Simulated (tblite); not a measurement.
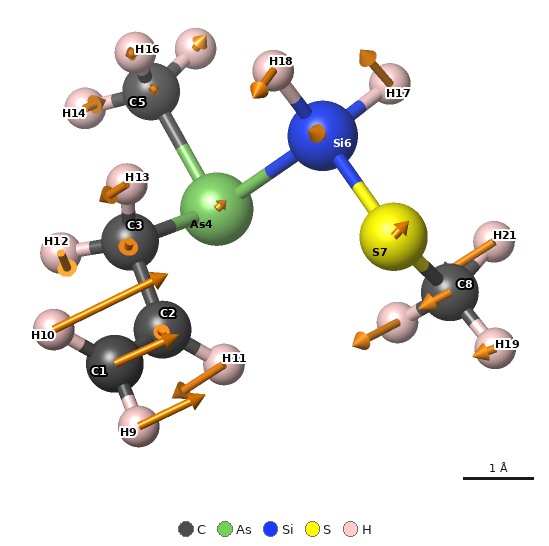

This is a relaxation of C$_{5}$H$_{13}$AsSSi. The starting structure is drawn; orange arrows show the displacements, at their true length. The two geometries are superimposed by the best rigid fit.

Style: ball-and-stick. Shown at a tilt.

Computed with GFN2-xTB geometry optimisation, gas phase (tblite). 

> Which element moves most?

Hydrogen: up to 1.86 Å, against 1.02 Å for carbon.

> What did the optimiser do to the structure, and how much energy did it gain?

After 184 geometry steps the energy has fallen by 8.78 kcal/mol. The largest move after the best rigid fit is that of an H atom, 1.86 Å. By element the largest moves are H 1.86 Å, C 1.02 Å, Si 0.40 Å, S 0.33 Å, As 0.20 Å. Among the contacts that change: C–C 1.514 → 1.485 Å, C–H 1.116 → 1.091 Å, As–C 1.983 → 2.006 Å, As–C 1.990 → 1.971 Å. Bond angles that change, for instance: As–Si–H 109.3° → 116.3°, Si–S–C 94.4° → 100.6°, S–Si–H 109.1° → 103.4°. Among other motions, groups turn about C–C by about 75°, S–Si by about 45°. Cost: 1.7 s on 1 thread of Arm Neoverse V2 (shared host).
